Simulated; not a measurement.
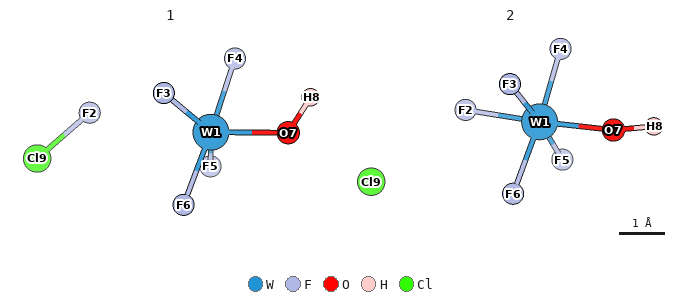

Two geometries of WHOClF5 (multiplicity 2), drawn at one scale. One is the start of a relaxation, the other its converged end. A ball-and-stick model, seen at a tilt.

All numbers below come from UKS PBE/def2-SVP. Settings: collinear spin; force threshold 0.03 eV/Å; at most 50 steps.

### Which one is relaxed?

Structure 2 is the relaxed one. The run was meant to prepare an end point of a later path (reaction) calculation, from a guessed geometry; whether the relaxed structure still is that end point isn't judged here. The largest move after the best rigid fit is that of F2, 0.83 Å. By element the largest moves are F 0.83 Å, H 0.79 Å, Cl 0.65 Å, W 0.43 Å, O 0.37 Å. Near-neighbour distances that change, for instance: W1–F2 3.041 → 1.881 Å, F2–Cl9 1.598 → 2.692 Å, W1–F4 1.920 → 1.874 Å, W1–F6 1.901 → 1.867 Å. New bonds form, among them: W1–F2 (3.04 → 1.88 Å). Bonds break, among them: F2–Cl9 (1.60 → 2.69 Å). Among the angles between lasting bonds that change: W1–O7–H8 112.5° → 168.0°, F3–W1–F5 143.0° → 174.8°, F5–W1–O7 108.6° → 92.6°. After 21 accepted moves (24 points after the start) the energy has fallen by 57.7 kcal/mol. Largest force component: 2.4 eV/Å at the start, 0.0013 eV/Å at the end. The line search rejected the trial steps at points 11, 14, 20 of the run, counted from 0. The forces were under the threshold at step 21 (counted from 0), but the run went on from there. Cost: 2.9 min on 4 threads of Arm Neoverse V1, on a shared host, peak memory 0.43 GiB.

Limits of the set-up: the start holds two separate molecules, 3.0 Å apart at their closest, whose relative position is a soft coordinate and is computed without a dispersion correction.
